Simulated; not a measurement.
Run report: BeCu$_{2}$SnS$_{4}$, single-point calculation

The run: single-point calculation of BeCu$_{2}$SnS$_{4}$ (I-42m, 8 atoms in the cell). Method and program: DFT, r2SCAN, plane waves, PAW, no spin polarisation.

The structure was built on a prototype by a generator; it need not be a known phase. The geometry comes from this level: r2SCAN. It belongs to a series of runs on one base structure; here: volume -3%. Figures and captions count atoms from 1; the log counts them from 0 in places.

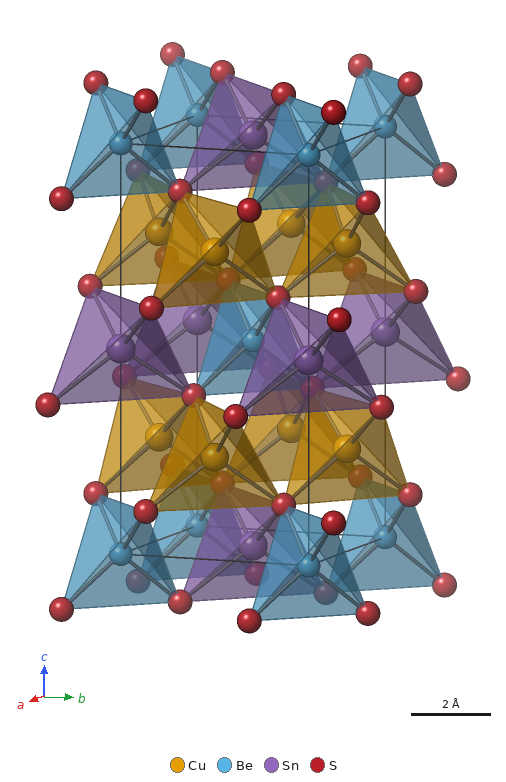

Figure 1. The input geometry (polyhedral view of the cell 2 times as large as that of the calculation, set on its symmetry axes, seen slightly off an axis; polyhedra are completed across the faces of the cell). An atom can appear more than once, as a periodic image.

## Input
```yaml
crystal:
  lattice:
    - [-2.5886774873, 2.5886774873, 5.3022406288]
    - [2.5886774873, -2.5886774873, 5.3022406288]
    - [2.5886774873, 2.5886774873, -5.3022406288]
  atoms:
    - { symbol: Cu, position: [0.75, 0.25, 0.5] }
    - { symbol: Cu, position: [0.25, 0.75, 0.5] }
    - { symbol: Be, position: [0.0, 0.0, 0.0] }
    - { symbol: Sn, position: [0.5, 0.5, 0.0] }
    - { symbol: S, position: [0.9012149747, 0.9012149747, 0.5514334072] }
    - { symbol: S, position: [0.0987850253, 0.6502184325, 0.0] }
    - { symbol: S, position: [0.6502184325, 0.0987850253, 0.0] }
    - { symbol: S, position: [0.3497815675, 0.3497815675, 0.4485665928] }
kpoints:
  mp_grid: { grid: [6, 6, 6] }
hamiltonian:
  xc: r2scan
scf:
  occupations: { method: fermi_dirac, width: 0.02 }
  n_extra_bands: 6
output:
  forces: true
  stress: true
  eigenvalues: true
```

Command:
```bash
dft run input.yaml --threads 2 --pin off --max-ram 3686MiB --backend cpu --events-out ev --progress --plain --runs-dir out
```

## Output
```
scf.n_extra_bands = 6 over 39 filled bands (N_el = 78.0): the run solves 45 bands
Engine: dft, aarch64-unknown-linux-gnu
Pseudopotentials: kind: paw
Pseudopotential: Cu, paw, valence charge 19, recommended cutoff 500 eV (meta_gga), Cu.paw
Pseudopotential: Be, paw, valence charge 2, recommended cutoff 500 eV (meta_gga), Be.paw
Pseudopotential: Sn, paw, valence charge 14, recommended cutoff 500 eV (meta_gga), Sn.paw
Pseudopotential: S, paw, valence charge 6, recommended cutoff 500 eV (meta_gga), S.paw
Functional definition: r2SCAN
  parameter k0 = 0.174
  parameter k1 = 0.065
  parameter a1 = 4.9479
  exchange = r2scan_x(k0 = k0, k1 = k1, a1 = a1)
  correlation = r2scan_c
Crystal: 8 atoms, lattice volume = 142.127 Å³
Basis set: ecut = 500 eV, 3595 PW (Γ), exchange–correlation on 192×192×192 points (64 copies of the dense FFT grid, shifted against one another)
Bands: 45, of which v1, the nominal top of the filled ones, is band 39 counted from 1 (38 counted from 0)
Symmetry: 8 space group operations
Space group: I-42m (ITA 121), of the structure as read, at distance tolerance 5.2e-5 Å
k-points: 30 of 216 (time reversal used)
Non-local potential: Cu, projectors of the file, l = 0: 3, l = 1: 2, l = 2: 3, l = 3: 1
Non-local potential: Be, projectors of the file, l = 0: 2, l = 1: 2, l = 2: 1
Non-local potential: Sn, projectors of the file, l = 0: 2, l = 1: 2, l = 2: 2, l = 3: 2
Non-local potential: S, projectors of the file, l = 0: 2, l = 1: 2, l = 2: 2
PAW form: soft (Blöchl's): semilocal exchange-correlation on the pseudo side does not see the compensation charge
PAW frozen core: Cu, regenerated for the run's functional (the file was generated under x = pbe(κ = 0.804, μ = 0.2195149727645171), c = pbe(β = 0.06672455060314922))
PAW frozen core: Be, regenerated for the run's functional (the file was generated under x = pbe(κ = 0.804, μ = 0.2195149727645171), c = pbe(β = 0.06672455060314922))
PAW frozen core: Sn, regenerated for the run's functional (the file was generated under x = pbe(κ = 0.804, μ = 0.2195149727645171), c = pbe(β = 0.06672455060314922))
PAW frozen core: S, regenerated for the run's functional (the file was generated under x = pbe(κ = 0.804, μ = 0.2195149727645171), c = pbe(β = 0.06672455060314922))
PAW one-centre angular grid: Cu, 590 points (default); XC on 160 Gauss nodes
PAW one-centre angular grid: Be, 302 points (default); XC on 255 of its mesh's 2635 points in the sphere
PAW one-centre angular grid: Sn, 590 points (default); XC on 249 of its mesh's 2787 points in the sphere
PAW one-centre angular grid: S, 302 points (default); XC on 160 Gauss nodes
Initial density: superposition of atomic densities (neutral atoms: chi_scale 0, normalization atom), corrected by the library's trained network
Initial wavefunctions: pseudopotential atomic-orbital guess
Functional: x = r2scan, c = r2scan; τ floored in thin density (d = 2e-4 eV/Å³)
SCF iter   1: F=—  HF=-23022.569149 eV  |F-HF|=—  |Δ(HF+E_count)|=         —  Δρ=2.61e-2  dr2=6.94e-1  dr2_τ=4.92e-2  ethr=1.77e-3  ⟨swp⟩=8.4  Hψ=5930  notcnv=0  defer=2
preconditioner: auto → Resta (q_TF=auto, 2.469 Å⁻¹)  ε∞=5.3  [insulator: Δε(μ)=0.729 eV  Ē_g=11.817 eV  σ=0.020 eV  W_gap=1.00  n_scr=36 (ndim 8)  ℏωp=24.5 eV  f_vac=0.006  D(μ)=0.00/eV (n_scr^D=0)  ε∞_Penn≈5.3]
SCF iter   2: F=—  HF=-23022.682432 eV  |F-HF|=—  |Δ(HF+E_count)|=   1.13e-1  Δρ=2.20e-2  dr2=3.98e-1  dr2_τ=4.47e-3  ethr=8.89e-4  ⟨swp⟩=2.6  Hψ=2853  notcnv=0  defer=51
SCF iter   3: F=—  HF=-23022.575002 eV  |F-HF|=—  |Δ(HF+E_count)|=   1.07e-1  Δρ=6.17e-3  dr2=4.74e-2  dr2_τ=2.23e-4  ethr=5.10e-4  ⟨swp⟩=2.0  Hψ=2040  notcnv=0  defer=50
SCF iter   4: F=—  HF=-23022.567636 eV  |F-HF|=—  |Δ(HF+E_count)|=   7.37e-3  Δρ=1.79e-3  dr2=2.68e-3  dr2_τ=4.09e-5  ethr=6.07e-5  ⟨swp⟩=2.9  Hψ=2059  notcnv=0  defer=51
SCF iter   5: F=—  HF=-23022.567799 eV  |F-HF|=—  |Δ(HF+E_count)|=   1.62e-4  Δρ=4.81e-4  dr2=3.03e-4  dr2_τ=8.46e-6  ethr=3.43e-6  ⟨swp⟩=2.1  Hψ=1972  notcnv=0  defer=51
SCF iter   6: F=—  HF=-23022.567839 eV  |F-HF|=—  |Δ(HF+E_count)|=   4.01e-5  Δρ=3.56e-4  dr2=1.64e-4  dr2_τ=8.07e-7  ethr=3.89e-7  ⟨swp⟩=2.0  Hψ=1959  notcnv=0  defer=51
SCF iter   7: F=—  HF=-23022.567832 eV  |F-HF|=—  |Δ(HF+E_count)|=   7.09e-6  Δρ=1.35e-4  dr2=2.20e-5  dr2_τ=8.58e-8  ethr=2.10e-7  ⟨swp⟩=2.3  Hψ=2033  notcnv=0  defer=51
SCF iter   8: F=—  HF=-23022.567827 eV  |F-HF|=—  |Δ(HF+E_count)|=   4.93e-6  Δρ=8.66e-6  dr2=1.47e-7  dr2_τ=5.21e-9  ethr=2.83e-8  ⟨swp⟩=2.0  Hψ=1664  notcnv=0  defer=51
SCF iter   9: F=-23022.567827 eV  HF=-23022.567827 eV  |F-HF|=4.44e-10  |Δ(HF+E_count)|=   6.04e-8  Δρ=2.15e-6  dr2=8.43e-9  dr2_τ=2.30e-10  ethr=1.28e-10  ⟨swp⟩=11.3  Hψ=6095  notcnv=0
SCF 1 converged in 9 iterations: F = -23022.567827 eV  dr2 = 8.43e-9
  greatest PAW one-centre occupation: 1.000 electrons in one spin orbital (limit 2), on the Cu atom at site 1 (counted from 0), in its partial waves of l = 0
```

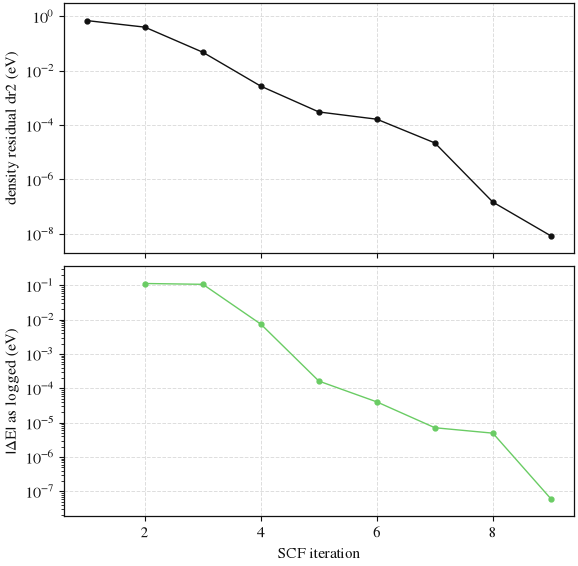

Figure 2. Convergence of the self-consistent field: density residual dr2 and size of the energy change against the SCF iteration. The residual falls at every step.

```
SCF converged after 9 iterations
Free energy (F): -23022.567827 eV
Harris-Foulkes:  -23022.567827 eV  (|F-HF|=4.44e-10)
Internal energy: -23022.567827 eV  (E = F + TS)
E sigma→0 (E₀):  -23022.567827 eV
Entropy (-TS):   -0.000000 eV (-0.000 meV/atom)
Fermi energy:    9.045829 eV
--- Per-component energies (eV) ---
  E_band       = -1138.046060
  E_kinetic    = 1238.584717
  E_local      = -13394.853700  (includes V_loc(G=0)·N_el)
  E_nonlocal   = 891.413424
  E_hartree    = 6117.032401
  E_xc         = -926.961955
  E_vxc        = -752.164660  (∫ρ·V_xc dr)
  E_paw        = -10031.539649  (= ΣΔE_a)
  E_vpaw       = -1397.620808  (= ΣTr[D̂ρ^β])
  E_aug_tail   = 0.000284  (compensation charges beyond the density's cutoff)
  E_vtau       = 42.528187  (kinetic-family band-sum trace: ∫τ·v_τ [+ j·A + Jᵃ·Aᵃ] dr)
  E_ewald      = -6915.925358
  E_core_change = -0.317990  (= ΣΔE_core)
  E_smearing   = -0.000000  (= −TS)
  E_closure    = -0.000000  (closes the sum)
  Σ components = -23022.567827   (vs F -23022.567827, Δ=0.00e0)
--- Forces (eV/Å), atoms counted from 1 ---
  atom   1  Cu     0.00000000     0.00000000    -0.00000000
  atom   2  Cu     0.00000000     0.00000000    -0.00000000
  atom   3  Be     0.00000000    -0.00000000     0.00000000
  atom   4  Sn     0.00000000    -0.00000000    -0.00000000
  atom   5  S      0.06196799     0.06196799     0.03616531
  atom   6  S      0.06196799    -0.06196799    -0.03616531
  atom   7  S     -0.06196799     0.06196799    -0.03616531
  atom   8  S     -0.06196799    -0.06196799     0.03616531
  max |Σ_I F_I| component: 6.25e-17 eV/Å
--- Stress (GPa, compression-positive) ---
        2.813947       0.000000       0.000000
        0.000000       2.813947      -0.000000
        0.000000      -0.000000       2.734099
  P = ⅓ Tr σ = 2.7873 GPa (27.873 kbar)
--- Band table (eV; the first three rows and the last of 30) ---
  k-point 0: bands = ["-106.8706", "-106.8706", "-62.7395", "-62.7395", "-62.7390", "-62.7390", "-62.6835", "-62.6834", "-14.5709", "-14.5709", "-14.5487", "-14.4891", "-14.4361", "-6.9871", "-5.1645", "-5.0248", "-5.0248", "0.2617", "2.1521", "2.5866", "3.3404", "3.8825", "3.8825", "3.8888", "4.3489", "4.3489", "4.7728", "5.0640", "5.0640", "6.5289", "6.6694", "6.6800", "6.6800", "6.8686", "6.8744", "6.9630", "8.2917", "8.8096", "8.8096", "9.2675", "10.6628", "12.3090", "12.6836", "12.6836", "14.1853"]
  k-point 1: bands = ["-106.8706", "-106.8706", "-62.7395", "-62.7393", "-62.7391", "-62.7390", "-62.6835", "-62.6834", "-14.5713", "-14.5712", "-14.5494", "-14.4888", "-14.4355", "-6.7948", "-5.2630", "-5.1252", "-5.1138", "0.3761", "2.1948", "2.7801", "2.8197", "3.6064", "3.9439", "4.2404", "4.4510", "4.4582", "4.5404", "4.7541", "5.0716", "6.6137", "6.6535", "6.6614", "6.7384", "6.9729", "7.1126", "7.3485", "7.8081", "8.2357", "8.7288", "9.9177", "11.3667", "12.4558", "12.8591", "13.0600", "14.0548"]
  k-point 2: bands = ["-106.8706", "-106.8706", "-62.7395", "-62.7394", "-62.7391", "-62.7389", "-62.6834", "-62.6834", "-14.5719", "-14.5715", "-14.5509", "-14.4882", "-14.4343", "-6.2925", "-5.5968", "-5.3127", "-5.1877", "0.1665", "2.1206", "2.1688", "2.8911", "3.6492", "4.0882", "4.4610", "4.4929", "4.6813", "4.6954", "4.8446", "5.0626", "6.6670", "6.6831", "6.7036", "6.9003", "7.1543", "7.3161", "7.5134", "7.5639", "8.0730", "8.4911", "9.9896", "11.8556", "12.8117", "12.8616", "13.7358", "13.9069"]
  k-point 29: bands = ["-106.8706", "-106.8706", "-62.7395", "-62.7395", "-62.7390", "-62.7390", "-62.6835", "-62.6834", "-14.5705", "-14.5705", "-14.5489", "-14.4890", "-14.4362", "-6.4790", "-5.9139", "-5.0456", "-5.0456", "0.0987", "2.7232", "2.9645", "3.6201", "3.9019", "4.1298", "4.1298", "4.2154", "4.2154", "4.6901", "5.4634", "5.4634", "6.2950", "6.6720", "6.8087", "6.8677", "6.8717", "6.8717", "7.2047", "7.5176", "8.0495", "8.0495", "9.8076", "10.6924", "10.8708", "10.8708", "12.7273", "13.1870"]
```

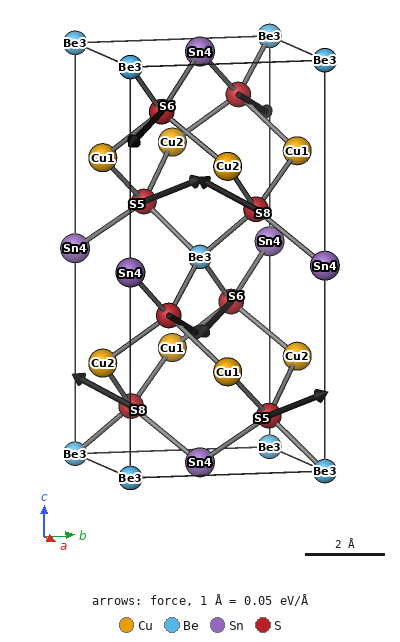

Figure 3. Forces on the atoms as black arrows (ball-and-stick view of the cell 2 times as large as that of the calculation, set on its symmetry axes, seen slightly off an axis; atoms are numbered from 1 in the order of the input). The largest act on all 4 S atoms (0.09 eV/Å). The geometry is not a stationary point of this energy.

## Summary

```json
{"quantity": "outcome", "value": "converged"}
{"quantity": "space group (tolerance 0.01 Å)", "value": "I-42m (121)"}
{"quantity": "electrons treated", "value": "78"}
{"quantity": "free energy", "value": "−23022.5678 eV"}
{"quantity": "Fermi energy", "value": "9.046 eV"}
{"quantity": "band gap", "value": "0.46 eV"}
{"quantity": "pressure", "value": "2.79 GPa"}
{"quantity": "largest force (length of the vector)", "value": "0.095 eV/Å"}
{"quantity": "hardware", "value": "2 threads of Arm Neoverse V1, 24 GiB of memory available, shared host"}
{"quantity": "wall time", "value": "22 s (CPU time 43 s)"}
{"quantity": "peak memory", "value": "0.91 GiB"}
```
